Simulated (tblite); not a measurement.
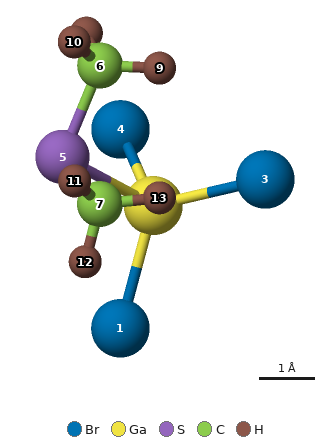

Figure 1. The structure as given in the input (ball-and-stick view, seen at an oblique angle; atoms are numbered from 1 in the order of the input). Sticks mark near contacts.

# Frequency calculation, with input and output: C2H6Br3GaS

C2H6Br3GaS, computed with GFN2-xTB harmonic vibrations, gas phase (tblite 0.8.0).

Input:
```
{"job": {"kind": "ir", "xc": "GFN2-xTB", "basis": "xTB"}, "charge": 0, "multiplicity": 1}
Br    -0.550160    -2.019901     0.348685
Ga     0.116276     0.081974    -0.353567
Br    -1.600106     1.548488    -0.923714
Br     1.999428     1.053020     0.577743
S      1.036696    -0.495445    -2.773575
C      1.263852     1.184958    -3.425088
C     -0.514333    -0.958709    -3.597148
H      2.118124     1.617887    -2.908604
H      0.372390     1.786326    -3.251036
H      1.474293     1.110083    -4.487704
H     -0.320671    -1.036387    -4.663058
H     -0.809835    -1.929082    -3.203258
H     -1.289140    -0.218431    -3.399768
```

The first line tells a small driver script what to run in tblite; the rest is the geometry in Å.

Run as:
```bash
OMP_NUM_THREADS=1 python <driver script> task.json out
```

Output:
```
mode    cm-1     km/mol
  1      28.2      0.33
  2      50.8      0.25
  3      58.4      4.62
  4      75.5     11.84
  5      75.8      8.10
  6      93.7     28.61
  7     106.5      1.12
  8     120.7      4.53
  9     152.1      1.98
 10     157.8      0.77
 11     192.2      0.38
 12     204.0     47.97
 13     258.1      0.03
 14     290.5     34.02
 15     301.9     33.77
 16     699.8      0.45
 17     733.0     10.91
 18     896.6      0.15
 19     937.4      0.77
 20     970.0     15.69
 21    1004.3     22.90
 22    1320.1      3.02
 23    1324.9     10.77
 24    1418.8      0.03
 25    1427.7     26.05
 26    1430.6      9.52
 27    1438.3      7.27
 28    2991.3      1.26
 29    2994.5      1.72
 30    3028.6      0.83
 31    3029.1      2.22
 32    3041.3      1.63
 33    3044.4      2.57
ZPE 202.749  H(298)-E 240.028  G(298)-E 91.827 kJ/mol  S 497.07 J/(mol K)
```

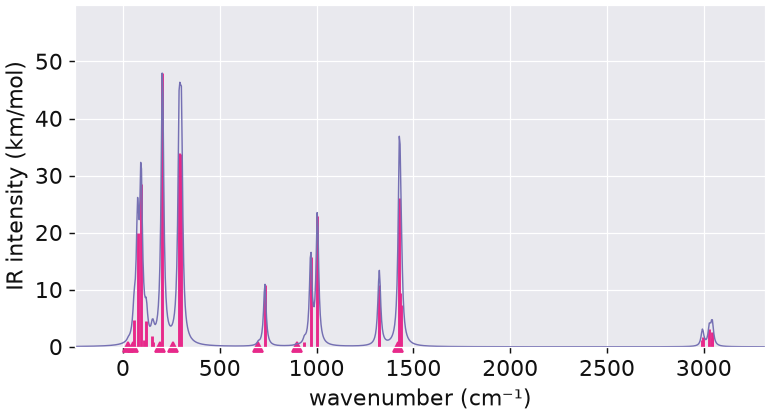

Figure 2. Harmonic infrared spectrum, unscaled: sticks (degenerate modes added up, dark ones marked on the axis) with a Lorentzian envelope of 16 cm⁻¹ full width, scaled to the tallest stick. 33 modes from 28 to 3044 cm⁻¹, none imaginary. The strongest line is at 204 cm⁻¹ (48 km/mol).

Key numbers:

| quantity | value |
| --- | --- |
| outcome | converged |
| total energy | −659.6571 eV |
| zero-point energy | 48.4580 kcal/mol |
| hardware | 1 CPU thread, shared host |
| wall time | 0.74 s |
| peak memory | 0.29 GiB |

Hardware: one thread of Arm Neoverse V1. The machine was shared with other jobs.
